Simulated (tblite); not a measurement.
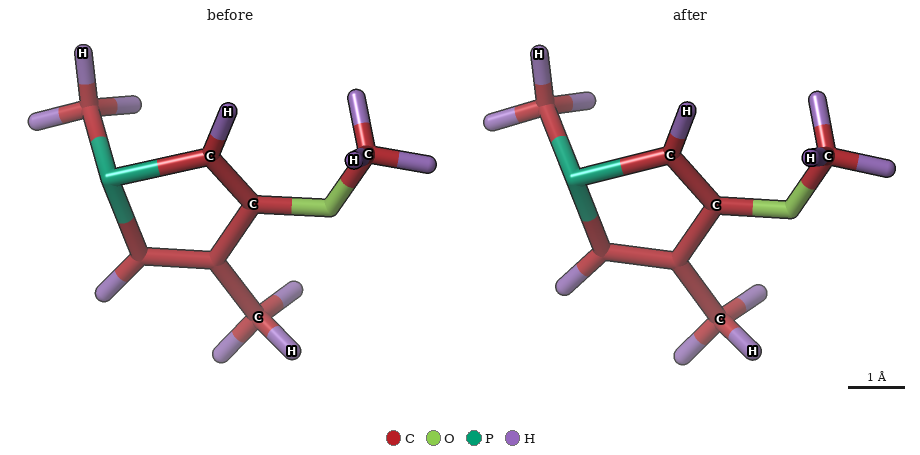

The structure of C7H11OP before (left) and after (right) a relaxation, at one scale.

The picture is a stick view, seen at a tilt.

All numbers below come from GFN2-xTB geometry optimisation, gas phase (tblite). 

> Describe what moved and what it gained.

Over 58 geometry steps the energy falls by 0.178 eV. An H atom moves most after the best rigid fit: 0.13 Å. By element the largest moves are H 0.13 Å, C 0.11 Å, P 0.10 Å, O 0.06 Å. Near-neighbour distances that change, for instance: C–P 1.873 → 1.802 Å, C–O 1.384 → 1.356 Å, C–O 1.428 → 1.406 Å, C–C 1.328 → 1.350 Å. Among the angles between lasting bonds that change: H–C–H 111.7° → 109.0°, C–C–C 124.3° → 126.9°, C–C–C 115.2° → 112.7°.
